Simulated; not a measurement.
**CH$_{3}$ClOSi: density, localisation and related maps**

The calculation's input:

```
crystal:
  periodic: [false, false, false]
  atoms:
    - { symbol: Cl, position_ang: [-0.6314, -1.7249, 1.4225] }
    - { symbol: C, position_ang: [0.3613, -0.7478, 0.3855] }
    - { symbol: O, position_ang: [0.0309, -0.6189, -1.0103] }
    - { symbol: Si, position_ang: [-0.169, 0.8572, -0.2998] }
    - { symbol: H, position_ang: [1.4002, -0.8124, 0.678] }
    - { symbol: H, position_ang: [-1.6975, 1.1428, -0.4136] }
    - { symbol: H, position_ang: [0.7668, 1.836, -0.8079] }
magnetization:
  spin_polarized: true
basis:
  gaussian: { orbitals: def2-SVP }
hamiltonian:
  xc: pbe0
  dispersion: d4
relax:
  f_tol: 0.02
  max_steps: 50
output:
  orbitals: {}
```

Command:

```sh
dft run input.yaml --threads 2 --pin off --max-ram 3072MiB --backend cpu --events-out ev --progress --plain --runs-dir out
```

The fields are those of the relaxed geometry.

Theory: UKS PBE0-D4/def2-SVP.

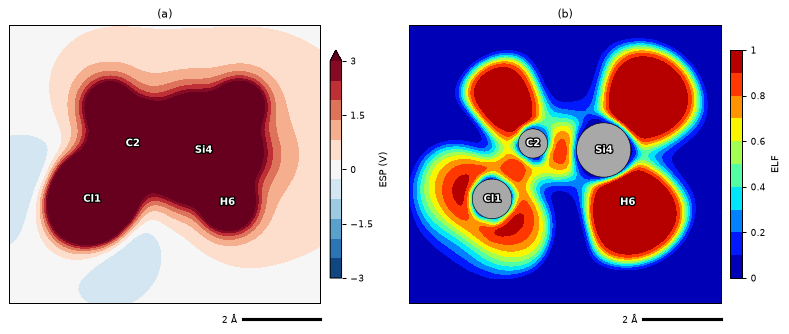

Figure 1. (a) molecular electrostatic potential; (b) electron localisation function on the plane of atoms C2, Si4 and H6. Grey discs cover the atomic cores in the ELF map.

### Describe what can be read from this map.

Atoms in the plane: Cl, C, Si and H. C–Cl (1.78 Å): the ELF peaks at about 0.90 between the atoms (a covalent bond). C–Si (1.83 Å): the ELF peaks at about 0.85 between the atoms: a covalent bond. Si–H (1.48 Å): the ELF climbs to about 1 towards the hydrogen, as it does in any bond to H. The ELF also peaks beside Cl1, away from the bonds: lone-pair regions. In this plane, outside the dense part of the molecule, the potential is most negative (−0.7 V) near Cl1.

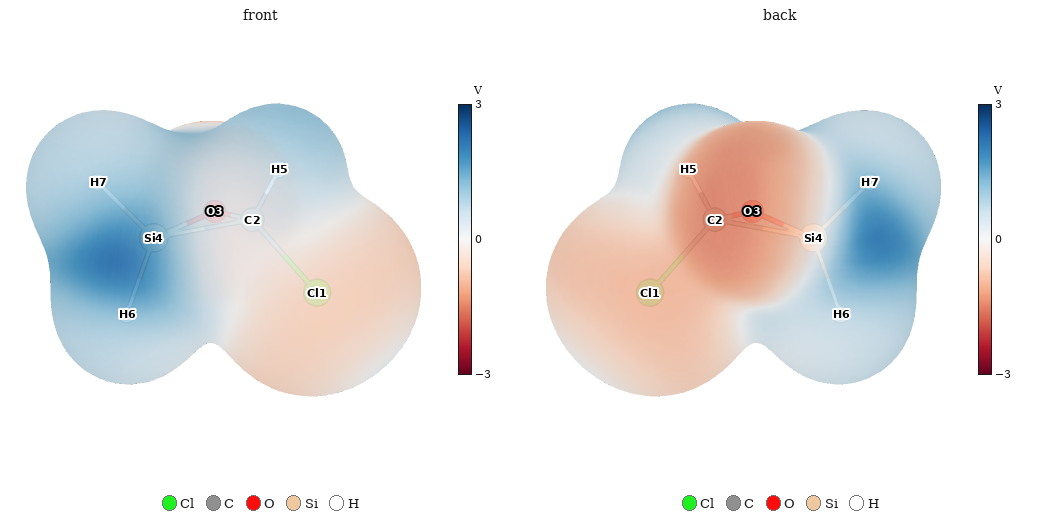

Figure 2. The electrostatic potential painted on the density surface at 0.002 e/bohr³, seen from the front and from behind; the colour scale runs from red (negative) to blue (positive).

### Which sites attract a positive test charge, and which a negative one?

A positive charge is drawn to the negative regions and a negative charge to the positive ones. The most negative region (about −1.5 V) lies over O3, the most positive (about +2.1 V) over Si4. O3 is a likely acceptor of a hydrogen bond.

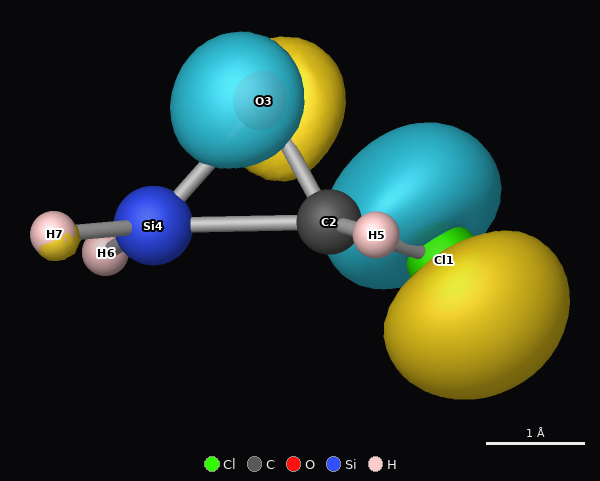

Figure 3. The HOMO−1 at ±0.15 Å⁻³ᐟ² (yellow and cyan are the two phases), seen from one side.

### Where does this orbital lie, and at what energy?

Its weight (Hirshfeld) is mainly on Cl1 (about 65 %) and O3 (about 25 %). Its energy is −8.60 eV.

Run time: the PBE0-D4/def2-SVP relaxation behind this (7 atoms in its input) took 16 s of wall time on 2 threads of Arm Neoverse V2, with a peak memory of 0.21 GiB. The host was shared, and the program was a development build.
